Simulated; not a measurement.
# Calculations on SiH3SF3

### Relaxation

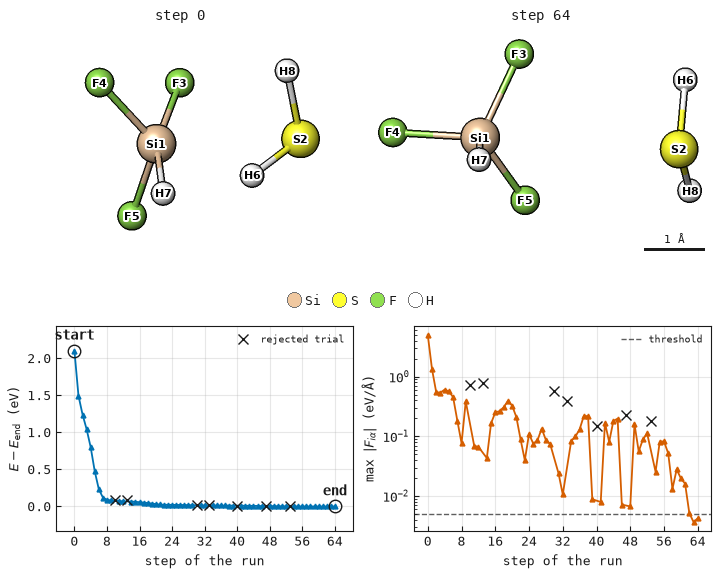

First and last geometry of a relaxation of SiH3SF3 (started from a transition state, displaced along its imaginary mode), with the history of the run. Style: ball-and-stick. Shown at a tilt.

Computed with RKS PBE0-D4/def2-TZVP. Set-up: force threshold 0.005 eV/Å; at most 200 steps.

Question: What do the curves and the structures tell?

Answer: It converged. After 57 accepted moves (64 points after the start) the energy has fallen by 2.103 eV. The largest force component goes from 5 to 0.0042 eV/Å. The line search rejected the trial steps at points 10, 13, 30, 33, 40, 47, 53 of the run, counted from 0. H8 moves most after the best rigid fit: 2.36 Å. By element the largest moves are H 2.36 Å, F 1.82 Å, S 0.91 Å, Si 0.64 Å. Among the contacts that change: Si1–H6 2.074 → 3.654 Å, Si1–S2 2.497 → 3.597 Å, S2–H6 1.211 → 1.342 Å, Si1–F3 1.650 → 1.576 Å. Bond angles that change, for instance: F3–Si1–H7 161.1° → 112.1°, F4–Si1–F5 127.8° → 107.1°, F5–Si1–H7 94.0° → 112.1°. The run took 2.5 min on 4 threads of Arm Neoverse V2, with other jobs on the host.

```json
{"step": "0", "E − E(0), eV": "0.0000", "largest force component, eV/Å": "4.9685", "note": ""}
{"step": "1", "E − E(0), eV": "-0.6080", "largest force component, eV/Å": "1.3348", "note": ""}
{"step": "2", "E − E(0), eV": "-0.8623", "largest force component, eV/Å": "0.5466", "note": ""}
{"step": "3", "E − E(0), eV": "-1.0604", "largest force component, eV/Å": "0.5407", "note": ""}
{"step": "4", "E − E(0), eV": "-1.3043", "largest force component, eV/Å": "0.6061", "note": ""}
{"step": "5", "E − E(0), eV": "-1.6293", "largest force component, eV/Å": "0.5670", "note": ""}
{"step": "6", "E − E(0), eV": "-1.8718", "largest force component, eV/Å": "0.4529", "note": ""}
{"step": "7", "E − E(0), eV": "-1.9831", "largest force component, eV/Å": "0.1837", "note": ""}
{"step": "8", "E − E(0), eV": "-2.0136", "largest force component, eV/Å": "0.0767", "note": ""}
{"step": "9", "E − E(0), eV": "-2.0218", "largest force component, eV/Å": "0.3838", "note": ""}
{"step": "10", "E − E(0), eV": "-2.0136", "largest force component, eV/Å": "0.7322", "note": "rejected"}
{"step": "13", "E − E(0), eV": "-2.0186", "largest force component, eV/Å": "0.7799", "note": "rejected"}
{"step": "16", "E − E(0), eV": "-2.0459", "largest force component, eV/Å": "0.2512", "note": ""}
{"step": "19", "E − E(0), eV": "-2.0640", "largest force component, eV/Å": "0.3923", "note": ""}
{"step": "21", "E − E(0), eV": "-2.0772", "largest force component, eV/Å": "0.2094", "note": ""}
{"step": "24", "E − E(0), eV": "-2.0823", "largest force component, eV/Å": "0.1094", "note": ""}
{"step": "27", "E − E(0), eV": "-2.0844", "largest force component, eV/Å": "0.1348", "note": ""}
{"step": "30", "E − E(0), eV": "-2.0786", "largest force component, eV/Å": "0.5800", "note": "rejected"}
{"step": "33", "E − E(0), eV": "-2.0857", "largest force component, eV/Å": "0.3864", "note": "rejected"}
{"step": "36", "E − E(0), eV": "-2.0904", "largest force component, eV/Å": "0.1312", "note": ""}
{"step": "38", "E − E(0), eV": "-2.0915", "largest force component, eV/Å": "0.2167", "note": ""}
{"step": "41", "E − E(0), eV": "-2.0937", "largest force component, eV/Å": "0.0079", "note": ""}
{"step": "44", "E − E(0), eV": "-2.0959", "largest force component, eV/Å": "0.1810", "note": ""}
{"step": "47", "E − E(0), eV": "-2.0961", "largest force component, eV/Å": "0.2310", "note": "rejected"}
{"step": "50", "E − E(0), eV": "-2.0999", "largest force component, eV/Å": "0.0560", "note": ""}
{"step": "53", "E − E(0), eV": "-2.1008", "largest force component, eV/Å": "0.1837", "note": "rejected"}
{"step": "55", "E − E(0), eV": "-2.1024", "largest force component, eV/Å": "0.0817", "note": ""}
{"step": "58", "E − E(0), eV": "-2.1031", "largest force component, eV/Å": "0.0132", "note": ""}
{"step": "61", "E − E(0), eV": "-2.1033", "largest force component, eV/Å": "0.0160", "note": ""}
{"step": "64", "E − E(0), eV": "-2.1033", "largest force component, eV/Å": "0.0042", "note": ""}
```

### Relaxation

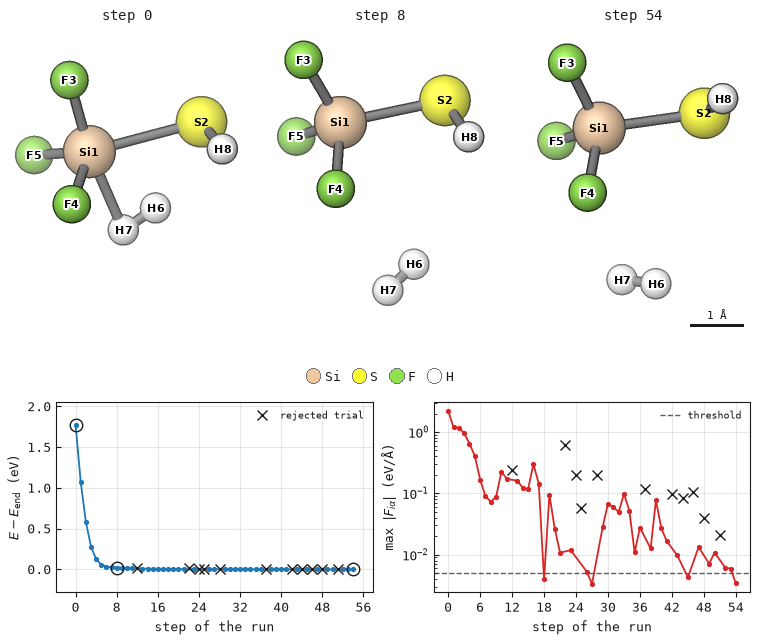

Frames of a relaxation of SiH3SF3 (started from a transition state, displaced along its imaginary mode), marked on the history of the run. Style: ball-and-stick. Shown at a tilt.

The calculation used RKS PBE0-D4/def2-TZVP.

Input
```yaml
crystal:
  periodic: [false, false, false]
  atoms:
    - {symbol: Si, position_ang: [-0.140498, 0.154870, -0.607607]}
    - {symbol: S, position_ang: [1.001244, -1.237144, 0.773780]}
    - {symbol: F, position_ang: [0.863271, 0.061271, -1.802901]}
    - {symbol: F, position_ang: [-0.149772, 1.741051, -0.374919]}
    - {symbol: F, position_ang: [-1.475736, -0.403629, -1.277295]}
    - {symbol: H, position_ang: [-0.605748, -0.308990, 1.117371]}
    - {symbol: H, position_ang: [-1.132726, 0.163506, 0.884670]}
    - {symbol: H, position_ang: [1.639864, -0.170934, 1.286800]}
basis:
  gaussian: {orbitals: def2-TZVP}
hamiltonian: {xc: pbe0, dispersion: d4}
relax: {f_tol: 0.005, max_steps: 200}
```

Command:
```bash
dft run in.yaml --threads 4 --pin off --events-out ev --progress --plain --max-ram 9574MiB
```

Question: What happens along the run?

Answer: The atom that moves furthest after the best rigid fit is H6 (1.54 Å). Largest moves by element: H 1.54 Å, Si 0.54 Å, F 0.52 Å, S 0.32 Å. Near-neighbour distances that change, for instance: Si1–H7 1.792 → 3.534 Å, Si1–H6 1.846 → 3.549 Å, S2–H6 1.887 → 3.553 Å, Si1–S2 2.269 → 2.090 Å. Bond angles that change, for instance: S2–Si1–F3 96.1° → 112.5°, S2–Si1–F5 117.5° → 107.9°, S2–Si1–F4 121.4° → 113.2°. Among other motions, groups turn about Si1–S2 by about 35°. Over 43 accepted moves (54 points after the start) the energy falls by 1.773 eV. Largest force component: 2.2 eV/Å at the start, 0.0034 eV/Å at the end. The line search rejected the trial steps at points 12, 22, 24, 25, 28, 37, 42, 44 and more of the run, counted from 0. The forces were under the threshold at step 18 (counted from 0), but the run went on from there. The run took 2.2 min on 4 threads of Arm Neoverse V2, with other jobs on the host. From step 0 to 8: H atoms move most (1.24 Å), energy −1.751 eV. From step 8 to 54: H8 moves most (0.84 Å), energy −0.022 eV.

```
step  E − E(0), eV  largest force component, eV/Å      note
   0        0.0000                         2.2402          
   1       -0.7037                         1.1856          
   2       -1.1906                         1.1691          
   3       -1.4949                         0.9548          
   4       -1.6472                         0.6481          
   5       -1.7134                         0.4053          
   6       -1.7414                         0.1680          
   7       -1.7482                         0.0895          
   8       -1.7508                         0.0729          
   9       -1.7530                         0.0880          
  10       -1.7545                         0.2261          
  12       -1.7548                         0.2432  rejected
  15       -1.7654                         0.1173          
  17       -1.7681                         0.1446          
  19       -1.7695                         0.0950          
  22       -1.7603                         0.6085  rejected
  24       -1.7696                         0.1964  rejected
  26       -1.7704                         0.0053          
  29       -1.7710                         0.0283          
  31       -1.7713                         0.0594          
  33       -1.7716                         0.0978          
  35       -1.7721                         0.0109          
  38       -1.7722                         0.0126          
  40       -1.7724                         0.0271          
  42       -1.7724                         0.0967  rejected
  45       -1.7726                         0.0043          
  47       -1.7726                         0.0132          
  49       -1.7727                         0.0072          
  52       -1.7727                         0.0062          
  54       -1.7727                         0.0034
```

### Reaction

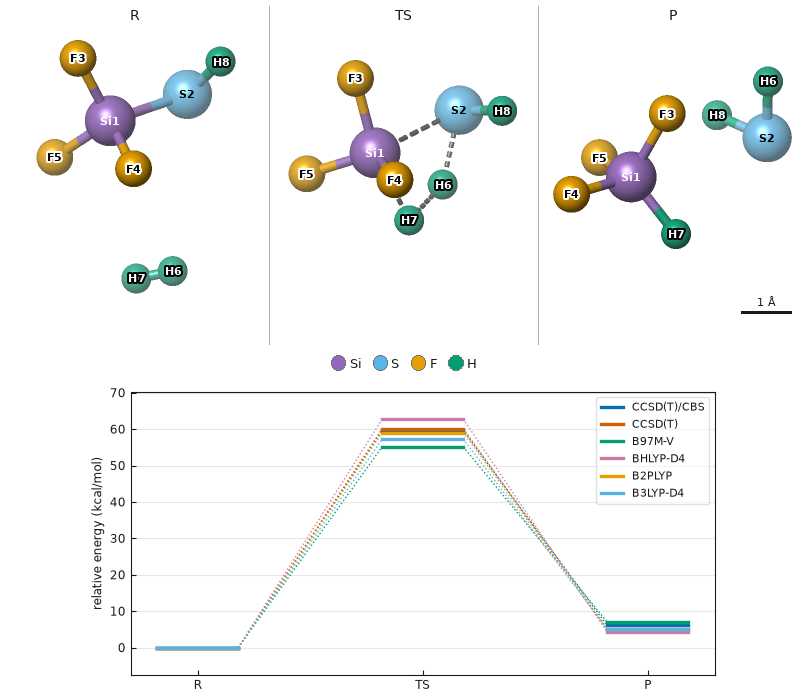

A reaction step of SiH$_{3}$SF$_{3}$, with its energy diagram. The picture is a ball-and-stick view, seen at a tilt. Dashed sticks mark bonds that form or break.

Stationary points at PBE0-D4/def2-TZVP, single-point energies with CCSD(T)/CBS, CCSD(T), B97M-V, BHLYP-D4, B2PLYP, B3LYP-D4 (def2-TZVPP where no basis is named). The energies are electronic, without zero-point or thermal terms, and both ends are the minima reached downhill from the saddle, with any fragments still in contact. CCSD(T)/CBS stands for a frozen-core estimate: MP2 correlation extrapolated from def2-TZVPP and def2-QZVPP, CCSD(T) minus MP2 from the smaller set.

> Describe the step and its energetics.

Counted by bonded pieces, R holds H₂ + SiHSF₃ and P holds H₂S + SiHF₃. From R over the saddle to P, bonds form: Si1–H7 (3.53 → 1.63 → 1.46 Å), S2–H6 (3.55 → 1.55 → 1.34 Å). Bonds break: Si1–S2 (2.09 → 2.38 → 3.60 Å), H6–H7 (0.75 → 1.14 → 3.82 Å). The saddle has one imaginary mode, 1161i cm⁻¹. With CCSD(T)/CBS the barrier is 59.7 kcal/mol from R and 53.6 kcal/mol from P, and P lies 6.1 kcal/mol above R.

```
      level  barrier from R (kcal/mol)  barrier from P (kcal/mol)  P less R (kcal/mol)
CCSD(T)/CBS                       59.7                       53.6                  6.1
    CCSD(T)                       60.1                       55.1                  5.1
     B97M-V                       55.2                       48.1                  7.1
   BHLYP-D4                       62.8                       58.5                  4.3
     B2PLYP                       59.1                       54.0                  5.1
   B3LYP-D4                       57.3                       52.1                  5.2
```

Against CCSD(T)/CBS, CCSD(T) comes closest on the barrier from R (+0.5 kcal/mol) and B97M-V misses most (−4.5 kcal/mol).

Limits of the set-up: the start holds two separate molecules, 3.0 Å apart at their closest, whose relative position is a soft coordinate.
